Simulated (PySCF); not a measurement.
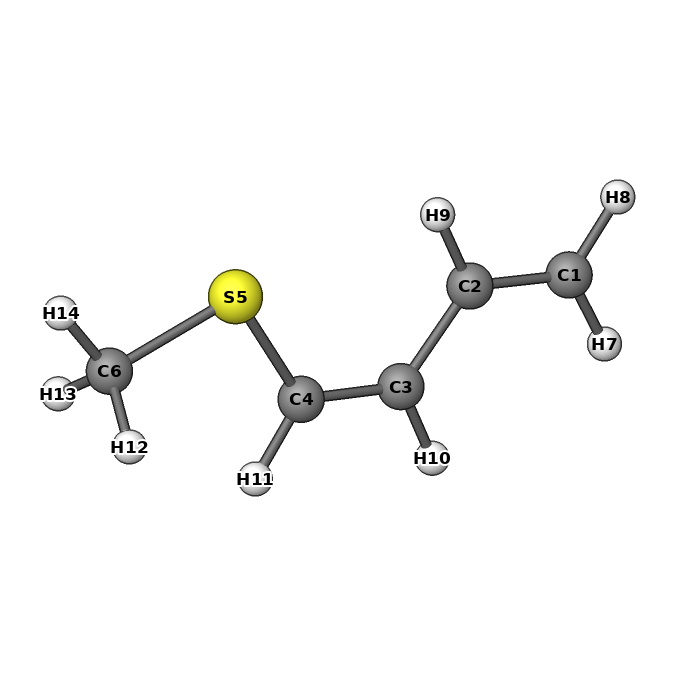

The questions are on Hirshfeld charges. Computed geometry: PBE0-D3(BJ)/def2-SVP optimisation. No frequency run is at hand to confirm it as a minimum. Method: PBE0/pcSseg-1 in benzene (IEF-PCM) (PySCF 2.14.0).

Give the Hirshfeld charges atom by atom.

| atom | value (e) |
| --- | --- |
| C1 | −0.10 |
| C2 | −0.06 |
| C3 | −0.08 |
| C4 | −0.07 |
| S5 | 0.02 |
| C6 | −0.11 |
| H7 | 0.05 |
| H8 | 0.05 |
| H9 | 0.04 |
| H10 | 0.05 |
| H11 | 0.05 |
| H12 | 0.05 |
| H13 | 0.05 |
| H14 | 0.06 |

The PBE0/pcSseg-1 NMR shielding run behind this (14 atoms in its input) took 22 s (wall time) on one thread (processor not recorded).
